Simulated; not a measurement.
# Phonon calculation of CuNi5

CuNi5 (6 atoms in the cell), computed with DFT PBE, scalar-relativistic, plane waves, PAW.

The structure was made by a generator, so it may or may not be a known phase. The run did not end well. Figures and captions count atoms from 1; the log counts them from 0 in places.

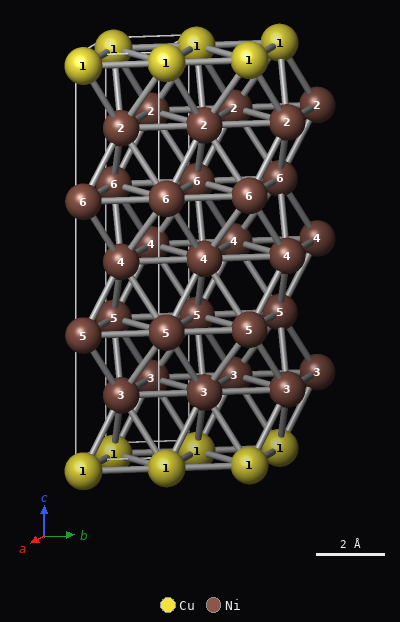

The structure (ball-and-stick view of the cell of the calculation, repeated 2 × 3 × 1, seen slightly off an axis; atoms are numbered from 1 in the order of the input). An atom can appear more than once, as a periodic image. Near neighbours in the periodic cell (some may lie outside the picture): Cu has 6 Cu at 2.49 Å and 6 Ni at 2.55 Å; Ni has 3 Cu at 2.55 Å and 9 Ni at 2.49 Å; Ni has 12 Ni at 2.49 Å.

The input
```yaml
crystal:
  lattice:
    - [2.4947713583, -2.89e-08, 0.0]
    - [-1.2473856541, 2.1605353874, 0.0]
    - [0.0, 0.0, 12.3374976183]
  atoms:
    - { symbol: Cu, position: [0.6666666667, 0.3333333333, 0.0] }
    - { symbol: Ni, position: [0.3333333333, 0.6666666667, 0.8295318031], spin: 0.57 }
    - { symbol: Ni, position: [0.3333333333, 0.6666666667, 0.1704681969], spin: 0.57 }
    - { symbol: Ni, position: [0.3333333333, 0.6666666667, 0.5], spin: 0.74 }
    - { symbol: Ni, position: [0.6666666667, 0.3333333333, 0.3349421831], spin: 0.74 }
    - { symbol: Ni, position: [0.6666666667, 0.3333333333, 0.6650578169], spin: 0.74 }
basis:
  ecutwfc: 420
kpoints:
  mp_grid: { grid: [18, 18, 4] }
hamiltonian:
  xc: pbe
scf:
  occupations: { method: gaussian, width: 0.2 }
output:
  eigenvalues: true
  populations: true
magnetization:
  spin_polarized: true
phonons:
  method: dfpt
  eigenvectors: true
  qmesh: [3, 3, 1]
  temperatures: { t_max: 1000, t_step: 100 }
  qpath:
    path:
      - [[0.0, 0.0, 0.0], [0.5, 0.0, 0.0], [0.33333333, 0.33333333, 0.0], [0.0, 0.0, 0.0], [0.0, 0.0, 0.5], [0.5, 0.0, 0.5], [0.33333333, 0.33333333, 0.5], [0.0, 0.0, 0.5]]
      - [[0.5, 0.0, 0.5], [0.5, 0.0, 0.0]]
      - [[0.33333333, 0.33333333, 0.5], [0.33333333, 0.33333333, 0.0]]
    npoints: 8
```

Run as:
```bash
dft run input.yaml --threads 4 --pin off --max-ram 8192MiB --backend cpu --events-out ev --progress --plain --runs-dir out
```

Output
```
Engine: dft, x86_64-unknown-linux-gnu
Pseudopotentials: kind: paw
Pseudopotential: Cu, paw, valence charge 19, recommended cutoff 420 eV (normal), Cu.paw
Pseudopotential: Ni, paw, valence charge 18, recommended cutoff 420 eV (normal), Ni.paw
Functional definition: PBE
  parameter kappa = 0.804
  parameter beta = 0.06672455060314922
  exchange = pbe_x(kappa = kappa, mu = beta*pi^2/3)
  correlation = pbe_c(beta = beta)
Crystal: 6 atoms, lattice volume = 66.500 Å³
Basis set: ecut = 420 eV, 1295 PW (Γ), exchange–correlation on 36×36×180 points (8 copies of the dense FFT grid, shifted against one another)
Bands: 68, of which v1, the nominal top of the filled ones, is band 55 counted from 1 (54 counted from 0)
Symmetry: 12 space group operations
Space group: P-6m2 (ITA 187), of the structure as read, at distance tolerance 4.1e-5 Å
Magnetic group: BNS 187.209 (UNI 1439), of the structure as read, at distance tolerance 4.1e-5 Å
k-points: 111 of 1296 (time reversal used)
Non-local potential: Cu, projectors of the file, l = 0: 3, l = 1: 2, l = 2: 3, l = 3: 1
Non-local potential: Ni, projectors of the file, l = 0: 3, l = 1: 2, l = 2: 3, l = 3: 1
PAW form: soft (Blöchl's): semilocal exchange-correlation on the pseudo side does not see the compensation charge
PAW one-centre angular grid: Cu, 590 points (default); XC on 64 Gauss nodes
PAW one-centre angular grid: Ni, 590 points (default); XC on 64 Gauss nodes
Initial density: superposition of atomic densities (chi_scale 0.1, normalization cell)
Starting moments: Σ|m| = 3.36 μB on 5 of 6 sites
Initial wavefunctions: pseudopotential atomic-orbital guess
Functional: x = pbe(κ = 0.804, μ = 0.2195149727645171), c = pbe(β = 0.06672455060314922)
SCF 1 converged in 23 iterations: F = -35823.688542 eV  dr2 = 2.44e-8
  greatest PAW one-centre occupation: 1.001 electrons in one spin orbital (limit 2), on the Ni atom at site 2 (counted from 0), in its partial waves of l = 1
a single point of the input's cell can leave the moments in the input for a lower state (scf.lower_state_search): this run first made a single point of its cell. This run's own SCFs start from the density of the state that the single point found, with the moments in the input. The single point stayed on the moments in the input.
Initial density: read from a saved state, or passed on in memory by an earlier SCF of this step, an earlier step, the calling program or the single point that the run made first
Stability of the state it starts from, as read at its close in the collinear treatment: not read negative (Ritz values of 1 − χ₀K, real part plus size of imaginary part, from 0.77 to 0.97, by its mixing steps under the symmetry group of the SCF that read it); its run was given moments
Starting moments: Σ|m| = 3.36 μB on 5 of 6 sites; this step starts from the density that it was given
iter 1 solved again at ethr=4.24e-9 eV; its pass at ethr=3.10e-3 eV (dr2=4.63e-6 eV) is discarded
SCF iter   1: F=—  HF=-35823.688542 eV  |F-HF|=—  |Δ(HF+E_count)|=         —  Δρ=1.34e-6 (↑9.71e-7 ↓1.34e-6)  dr2=2.26e-9  dr2_m=3.08e-10  M=2.863 μB ∫|m|=3.301 μB  β_m=0.65  ethr=4.24e-9  ⟨swp⟩=4.3  Hψ=98027  notcnv=0
preconditioner: auto → none  [metal: Δε(μ)=0.001 eV  Ē_g=9.602 eV  σ=0.200 eV  W_gap=0.00  n_scr=8 (ndim 8)  ℏωp=35.6 eV  f_vac=0.000  D(μ)=10.48/eV (n_scr^D=164)]
SCF iter   2: F=—  HF=-35823.688542 eV  |F-HF|=—  |Δ(HF+E_count)|=   2.34e-7  Δρ=4.51e-6 (↑4.03e-6 ↓4.51e-6)  dr2=1.70e-7  dr2_m=1.66e-9  M=2.863 μB ∫|m|=3.301 μB  β_m=0.30  ethr=2.07e-12  ⟨swp⟩=2.9  Hψ=33089  notcnv=0
SCF iter   3: F=—  HF=-35823.688542 eV  |F-HF|=—  |Δ(HF+E_count)|=   8.05e-9  Δρ=1.16e-6 (↑4.29e-7 ↓1.16e-6)  dr2=9.60e-9  dr2_m=1.23e-10  M=2.863 μB ∫|m|=3.301 μB  β_m=0.22  ethr=2.07e-12  ⟨swp⟩=2.0  Hψ=27450  notcnv=0
SCF iter   4: F=—  HF=-35823.688542 eV  |F-HF|=—  |Δ(HF+E_count)|=  2.91e-10  Δρ=6.00e-7 (↑3.02e-7 ↓6.00e-7)  dr2=1.43e-10  dr2_m=9.36e-11  M=2.863 μB ∫|m|=3.301 μB  β_m=0.24  ethr=2.07e-12  ⟨swp⟩=1.0  Hψ=15102  notcnv=0
SCF iter   5: F=—  HF=-35823.688542 eV  |F-HF|=—  |Δ(HF+E_count)|=  9.39e-10  Δρ=6.65e-7 (↑2.90e-7 ↓6.65e-7)  dr2=3.56e-10  dr2_m=5.36e-11  M=2.863 μB ∫|m|=3.301 μB  β_m=0.24  ethr=1.00e-12  ⟨swp⟩=1.0  Hψ=15096  notcnv=0
SCF iter   6: F=—  HF=-35823.688542 eV  |F-HF|=—  |Δ(HF+E_count)|=  3.27e-10  Δρ=5.82e-7 (↑1.31e-7 ↓5.82e-7)  dr2=1.78e-10  dr2_m=5.56e-11  M=2.863 μB ∫|m|=3.301 μB  β_m=0.62  ethr=1.00e-12  ⟨swp⟩=1.0  Hψ=15098  notcnv=0
SCF iter   7: F=—  HF=-35823.688542 eV  |F-HF|=—  |Δ(HF+E_count)|=  7.86e-10  Δρ=6.37e-7 (↑6.37e-7 ↓5.30e-7)  dr2=5.05e-10  dr2_m=2.27e-11  M=2.863 μB ∫|m|=3.301 μB  β_m=0.55  ethr=1.00e-12  ⟨swp⟩=2.0  Hψ=21698  notcnv=0  recentre
SCF iter   8: F=—  HF=-35823.688542 eV  |F-HF|=—  |Δ(HF+E_count)|=  1.38e-10  Δρ=3.32e-7 (↑3.32e-7 ↓2.69e-7)  dr2=1.92e-10  dr2_m=1.50e-11  M=2.863 μB ∫|m|=3.301 μB  β_m=0.42  ethr=1.00e-12  ⟨swp⟩=2.0  Hψ=20420  notcnv=0
SCF iter   9: F=—  HF=-35823.688542 eV  |F-HF|=—  |Δ(HF+E_count)|=  3.64e-11  Δρ=1.81e-7 (↑1.81e-7 ↓9.98e-8)  dr2=2.10e-11  dr2_m=4.08e-12  M=2.863 μB ∫|m|=3.301 μB  β_m=0.62  ethr=1.00e-12  ⟨swp⟩=1.0  Hψ=15096  notcnv=0
SCF iter  10: F=—  HF=-35823.688542 eV  |F-HF|=—  |Δ(HF+E_count)|=  7.28e-12  Δρ=1.09e-7 (↑1.09e-7 ↓1.02e-7)  dr2=1.63e-11  dr2_m=2.31e-12  M=2.863 μB ∫|m|=3.301 μB  β_m=0.47  ethr=1.00e-12  ⟨swp⟩=1.0  Hψ=15096  notcnv=0
SCF iter  11: F=—  HF=-35823.688542 eV  |F-HF|=—  |Δ(HF+E_count)|=  7.28e-12  Δρ=5.63e-8 (↑5.63e-8 ↓5.14e-8)  dr2=2.87e-12  dr2_m=1.02e-12  M=2.863 μB ∫|m|=3.301 μB  β_m=0.53  ethr=1.00e-12  ⟨swp⟩=1.0  Hψ=15096  notcnv=0
SCF iter  12: F=—  HF=-35823.688542 eV  |F-HF|=—  |Δ(HF+E_count)|=  7.28e-12  Δρ=4.79e-8 (↑3.59e-8 ↓4.79e-8)  dr2=1.39e-11  dr2_m=4.35e-13  M=2.863 μB ∫|m|=3.301 μB  β_m=0.43  ethr=1.00e-12  ⟨swp⟩=1.0  Hψ=15096  notcnv=0  recentre
SCF iter  13: F=—  HF=-35823.688542 eV  |F-HF|=—  |Δ(HF+E_count)|=  1.46e-11  Δρ=2.80e-8 (↑1.64e-8 ↓2.80e-8)  dr2=2.13e-12  dr2_m=1.12e-13  M=2.863 μB ∫|m|=3.301 μB  β_m=0.42  ethr=1.00e-12  ⟨swp⟩=1.0  Hψ=15096  notcnv=0
SCF iter  14: F=—  HF=-35823.688542 eV  |F-HF|=—  |Δ(HF+E_count)|=  7.28e-12  Δρ=1.17e-8 (↑9.65e-9 ↓1.17e-8)  dr2=5.64e-14  dr2_m=6.29e-14  M=2.863 μB ∫|m|=3.301 μB  β_m=0.53  ethr=1.00e-12  ⟨swp⟩=1.0  Hψ=15096  notcnv=0
SCF iter  15: F=—  HF=-35823.688542 eV  |F-HF|=—  |Δ(HF+E_count)|=  7.28e-12  Δρ=1.76e-8 (↑8.51e-9 ↓1.76e-8)  dr2=2.79e-13  dr2_m=4.83e-14  M=2.863 μB ∫|m|=3.301 μB  β_m=0.52  ethr=1.00e-12  ⟨swp⟩=1.0  Hψ=15096  notcnv=0
SCF iter  16: F=—  HF=-35823.688542 eV  |F-HF|=—  |Δ(HF+E_count)|=  7.28e-12  Δρ=9.22e-9 (↑5.30e-9 ↓9.22e-9)  dr2=7.45e-14  dr2_m=2.65e-14  M=2.863 μB ∫|m|=3.301 μB  β_m=0.76  ethr=1.00e-12  ⟨swp⟩=1.0  Hψ=15096  notcnv=0
SCF iter  17: F=—  HF=-35823.688542 eV  |F-HF|=—  |Δ(HF+E_count)|=    0.00e0  Δρ=8.65e-9 (↑8.65e-9 ↓6.16e-9)  dr2=1.09e-13  dr2_m=5.45e-15  M=2.863 μB ∫|m|=3.301 μB  β_m=0.55  ethr=1.00e-12  ⟨swp⟩=2.8  Hψ=46719  notcnv=0
SCF iter  18: F=-35823.688542 eV  HF=-35823.688542 eV  |F-HF|=0.00e0  |Δ(HF+E_count)|=  7.28e-12  Δρ=3.30e-8 (↑7.18e-9 ↓3.30e-8)  dr2=2.70e-12  dr2_m=1.20e-13  M=2.863 μB ∫|m|=3.301 μB  ethr=1.00e-12  ⟨swp⟩=2.8  Hψ=46228  notcnv=0
SCF 2 converged in 18 iterations: F = -35823.688542 eV  dr2 = 2.70e-12
phonons: the bands overlap, so this run is a metal and interpolates without the dipole-dipole term. If the crystal is really an insulator or semiconductor, its LO-TO splitting is missing
NSCF: frozen V_eff on 111 k-points
NSCF: frozen V_eff on 353 k-points
DFPT response loops at q = (0, 0, 0) (fractional): preconditioner auto → Kerker (q_TF=auto, 2.963 Å⁻¹) (partly filled bands, converged f_vac=0.000); β = 1.00, the filter's whole step (`scf.mixing.beta` (0.30) is not read by the response loops under this deck's `scf.mixing.preconditioner`; to damp them name `kerker` or `kerker_dos`, under which they read `scf.mixing.beta`, and type it under 1.00, their step now; both keys bind the ground state too); Broyden in place of MSR1
the response loops of the zone centre start from zero, take more passes and end by a threshold: the memory limit or budget leaves too little room for the subspace of the ground state's own states beside the solves, or none could be made (phonons.method)
NSCF: frozen V_eff on 1368 k-points
NSCF: frozen V_eff on 1368 k-points
phonons.qmesh, q = [0.0000, 0.3333, 0.0000]: its response loops start from zero, take more passes and end by a threshold: the memory limit or budget leaves too little room for the subspace of the ground state's own states beside the solves, or none could be made (phonons.method)
NSCF: frozen V_eff on 1368 k-points
Step stopped at a memory limit. What follows is not a result of the run: it is the report of the last solve that finished, which converged after 18 SCF iterations.
Magnetization: 2.8632 μB (55.9316 up, 53.0684 down)
Absolute magnetization: 3.3089 μB (∫|ρ↑−ρ↓|, with the PAW one-centre terms)
Spin contamination: 0.0435 ħ² per cell (⟨S²⟩ above its minimum at these occupations)
Per-site moments (μB) at R_I (Å): [(-0.0028240119097885062, 1.0290931853055114), (0.51544630505249, 1.0264762411114192), (0.5154463050524906, 1.026476241111419), (0.6739271311909864, 1.028900588640141), (0.6714612879069609, 1.026476241111419), (0.671461287906961, 1.0264762411114192)]
Free energy (F): -35823.688542 eV
Harris-Foulkes:  -35823.688542 eV  (|F-HF|=0.00e0)
Internal energy: -35823.478990 eV  (E = F + TS)
E sigma→0 (E₀):  -35823.583766 eV
Entropy (-TS):   -0.209552 eV (-34.925 meV/atom)
Fermi energy:    17.778940 eV
--- Per-component energies (eV) ---
  E_band       = -1787.741265
  E_kinetic    = 1710.659799
  E_local      = -21288.745835  (includes V_loc(G=0)·N_el)
  E_nonlocal   = 3569.814059
  E_hartree    = 8981.227528
  E_xc         = -513.155700
  E_vxc        = -661.779275  (∫ρ·V_xc dr)
  E_paw        = -9812.720775  (= ΣΔE_a)
  E_vpaw       = -3080.147953  (= ΣTr[D̂ρ^β])
  E_aug_tail   = 0.002960  (compensation charges beyond the density's cutoff)
  E_ewald      = -18470.561026
  E_smearing   = -0.209552  (= −TS)
  E_closure    = -0.000000  (closes the sum)
  Σ components = -35823.688542   (vs F -35823.688542, Δ=0.00e0)
--- Band table (eV; the first three rows and the last of 222) ---
  k-point 0 ↑: bands = ["-94.6763", "-85.8745", "-85.8587", "-85.8504", "-85.5753", "-85.5753", "-52.0420", "-51.9902", "-51.9902", "-46.3245", "-46.2571", "-46.1758", "-46.1690", "-46.1690", "-46.1487", "-46.1487", "-46.1429", "-46.1429", "-45.9268", "-45.9268", "-45.9268", "-45.9268", "-45.8521", "-45.8513", "8.6776", "9.6342", "9.7826", "12.0251", "12.1776", "12.9481", "14.8576", "14.9850", "14.9850", "15.2218", "15.2683", "15.3984", "15.3984", "15.4017", "15.4017", "15.4067", "15.5111", "15.5629", "15.5629", "15.5713", "15.5713", "15.7711", "15.7711", "15.9395", "15.9395", "16.3288", "16.3288", "16.5963", "16.5963", "16.9074", "16.9074", "17.0828", "17.0828", "17.1077", "17.1077", "17.2531", "22.9465", "27.5726", "27.8761", "35.5883", "35.8186", "40.0977", "40.3395", "40.4050"]
  k-point 1 ↑: bands = ["-94.6763", "-85.8745", "-85.8587", "-85.8504", "-85.5753", "-85.5753", "-52.0420", "-51.9902", "-51.9902", "-46.3245", "-46.2571", "-46.1758", "-46.1690", "-46.1690", "-46.1487", "-46.1487", "-46.1429", "-46.1429", "-45.9268", "-45.9268", "-45.9268", "-45.9268", "-45.8520", "-45.8514", "8.7428", "9.2643", "10.2525", "11.5139", "12.5427", "12.9154", "14.8222", "14.9853", "14.9853", "15.1834", "15.2838", "15.3990", "15.3990", "15.4047", "15.4100", "15.4100", "15.5084", "15.5084", "15.6275", "15.6275", "15.7502", "15.7502", "15.7799", "15.9623", "15.9623", "16.2987", "16.2987", "16.6233", "16.6233", "16.8941", "16.8941", "16.9811", "17.0884", "17.0884", "17.1058", "17.1058", "23.3706", "26.0204", "29.5884", "33.6010", "37.8113", "40.0889", "40.2690", "40.5565"]
  k-point 2 ↑: bands = ["-94.6763", "-85.8745", "-85.8587", "-85.8504", "-85.5753", "-85.5753", "-52.0420", "-51.9902", "-51.9902", "-46.3245", "-46.2571", "-46.1758", "-46.1690", "-46.1690", "-46.1487", "-46.1487", "-46.1429", "-46.1429", "-45.9268", "-45.9268", "-45.9268", "-45.9268", "-45.8518", "-45.8515", "8.9065", "8.9766", "10.7832", "10.9583", "12.7785", "12.8145", "14.7962", "14.9855", "14.9855", "15.1605", "15.3060", "15.3943", "15.3976", "15.3976", "15.4279", "15.4279", "15.4736", "15.4736", "15.6662", "15.6662", "15.7214", "15.7214", "15.9855", "15.9855", "16.2693", "16.2693", "16.2752", "16.4645", "16.6491", "16.6491", "16.8795", "16.8795", "17.0963", "17.0963", "17.1012", "17.1012", "24.2220", "24.7895", "31.5431", "31.5649", "39.5731", "39.8825", "40.2644", "40.4703"]
  k-point 110 ↓: bands = ["-94.6525", "-84.9990", "-84.9953", "-84.9953", "-84.9091", "-84.9091", "-52.0625", "-52.0621", "-52.0084", "-45.4849", "-45.4778", "-45.4774", "-45.4548", "-45.4529", "-45.4334", "-45.4281", "-45.4098", "-45.3835", "-45.3831", "-45.3737", "-45.3629", "-45.3543", "-45.2617", "-45.2611", "14.1839", "14.2321", "14.3438", "14.3498", "14.4034", "14.5421", "14.6569", "14.6875", "14.7679", "14.8110", "14.8356", "14.8572", "15.2386", "15.3291", "15.5929", "15.6896", "15.7794", "15.8071", "16.1875", "16.4933", "16.6598", "16.7522", "16.8173", "17.2717", "17.5404", "17.5437", "17.6554", "17.7469", "17.7889", "17.8281", "22.3313", "22.4224", "22.6201", "22.7110", "22.9896", "23.0150", "23.2507", "23.3185", "24.6609", "24.8606", "26.4235", "26.6694", "28.0512", "28.3277"]
End of that report.
Error: memory limit exceeded: the `dfpt response` phase needs 9.52 GiB against the run's memory maximum of 8.00 GiB; largest carriers: scf state 3.61 GiB, retained responses 1.58 GiB, fixed right-hand sides 1.51 GiB, augmentation at the wavevector 0.91 GiB, frozen projections 0.87 GiB; wavefunction blocks cannot be spilled: a `phonons` calculation is not among those that spill (`scf`, `evaluate`, and `md` and `relax` at a fixed cell)
with nothing else changed it takes a maximum of at least 9.53 GiB, with nothing to spare, and 10.48 GiB leaves up to a tenth: --max-ram 10.48GiB where that set the maximum, else more of the term that did, and with no share typed, where 10.48 GiB is over 0.88 of the host's memory or its container's limit, a share of 0.88 or more that holds the maximum too (--max-ram-frac F), where one does; The budget is ten elevenths of this run's memory maximum, which was set by `override`, `--max-ram`. Only more of that lifts it, as far as the next of its terms, where there is one: `probe`, the memory found free on the host or within its container's limit (plus what this process already holds); `hard-limit-fraction`, `--max-ram-frac`'s share of the host's memory or its container's limit, at most the whole. Or run on fewer --threads (every phase holds memory for each worker), or reduce the deck (k-points, bands, cutoff, basis.xc_grid; a resume cannot: its deck is fixed); --dry-run prints the memory plan (there is none under scf.eigensolver.kind: dense, nor of a phonons: deck that is refused for the q-mesh of its integrals; under relax.cell it leaves out what runs after the relaxation; the manual's page Python interface lists what else it leaves out, under The engine at run.memory_plan())
```

What the run reported

- outcome: ended with an error
- space group (tolerance 0.01 Å): P-6m2 (187)
- hardware: 4 threads of Intel Xeon (Granite Rapids), 32 GiB of memory available, shared host
- wall time: 16 min (CPU time 64 min)
- peak memory: 5.6 GiB

Diagnosis

The run ended with an error: “memory limit exceeded: the `dfpt response` phase needs 9.52 GiB against the run's memory maximum of 8.00 GiB; largest carriers: scf state 3.61 GiB, retained responses 1.58 GiB, fixed right-hand sides 1.51 GiB, augmentation at the wavevector 0.91 GiB, frozen projections 0.87 GiB …” Results for this metal are sensitive to the k-point mesh.
